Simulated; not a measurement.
## Electronic structure of C3H11NSi in real space

```xyz
16

Si   -0.0026   -0.0022    0.0176
N     0.0528   -0.1899    1.7827
H    -0.6735   -0.6518    2.3090
H     0.7769    0.2170    2.3555
C     1.8034    0.0808   -0.6086
H     2.3323   -0.8495   -0.3757
H     1.8327    0.2333   -1.6938
H     2.3477    0.9098   -0.1406
C    -0.9265    1.5835   -0.5407
H    -1.9638    1.5744   -0.1867
H    -0.4410    2.4794   -0.1368
H    -0.9394    1.6655   -1.6346
C    -0.9092   -1.5295   -0.6936
H    -1.9174   -1.6237   -0.2725
H    -1.0089   -1.4513   -1.7825
H    -0.3557   -2.4457   -0.4620
```

The calculation used RKS B3LYP/6-31G.

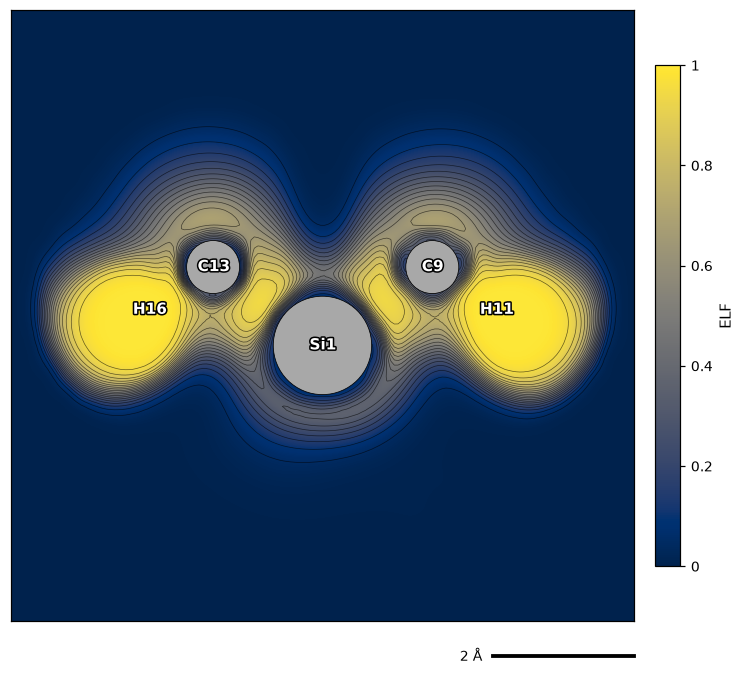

Figure 1. Electron localisation function on the plane of atoms C9, Si1 and C13. Grey discs cover the atomic cores.

Interpret the plot.

Answer.
- The section cuts through Si, C and H sites.
- C–Si (1.91 Å): the ELF peaks at about 0.95 between the atoms, as expected for a shared electron pair.
- C–H (1.10 Å): the ELF climbs to about 1 towards the hydrogen, as it does in any bond to H (an ordinary covalent bond to hydrogen).

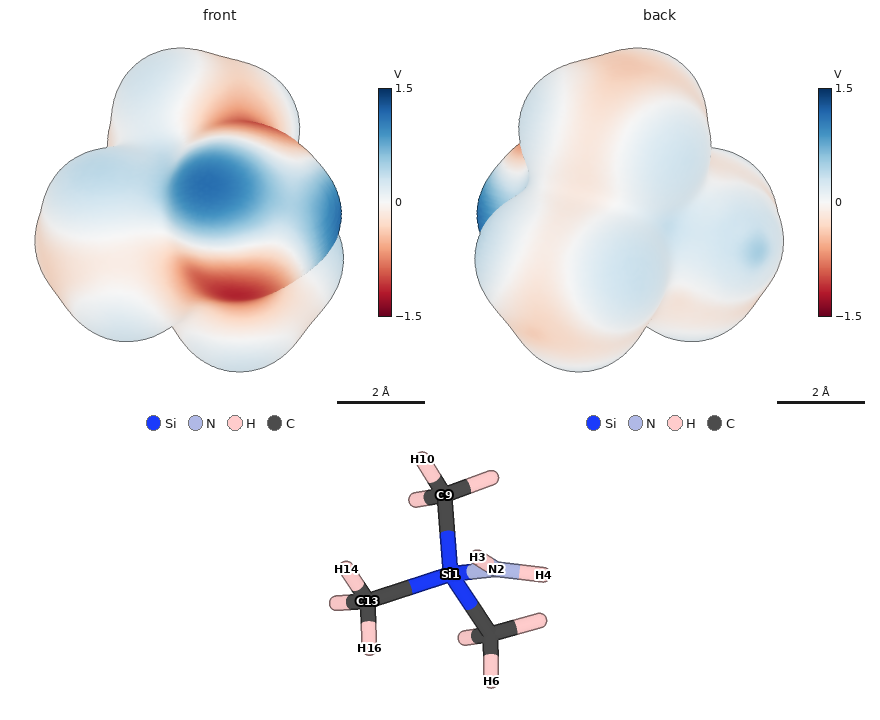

Figure 2. The electrostatic potential painted on the density surface at 0.001 e/bohr³, seen from the front and from behind; red is negative and blue positive. The bare structure is drawn below in the same view.

Describe the electrostatic potential map.

Answer. The most negative region (about −1.1 V, or −25 kcal/mol for a unit charge) lies over N2, the most positive (about +1.1 V, or +25 kcal/mol for a unit charge) over H3 and H4. N2 is a likely acceptor of a hydrogen bond.

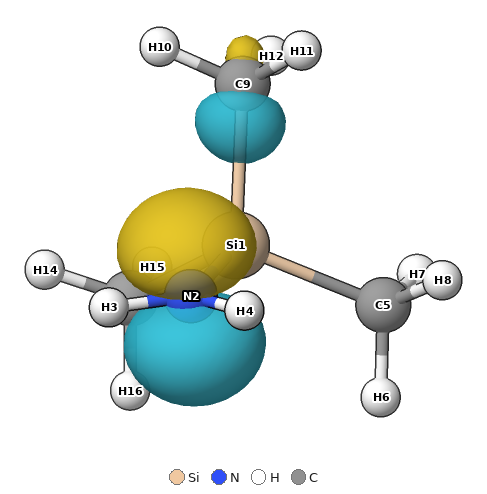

Figure 3. The HOMO at ±0.2 Å⁻³ᐟ² (yellow and cyan are the two phases), seen at a tilt.

Where does this orbital lie, and at what energy?

Answer. It lies mainly on N2 (about 65 %) and C9 (about 10 %). Its energy is −6.00 eV.

Run time: the B3LYP/6-31G relaxation behind this (16 atoms in its input) took 35 s of wall time on one thread of Intel Xeon 6975P-C (Granite Rapids), with a peak memory of 0.19 GiB. Launch command: `dft run input.yaml --threads 1 --pin off --max-ram 2048MiB --backend cpu --events-out ev --progress --plain --runs-dir out`. The host was shared with other jobs. The program was a development build.
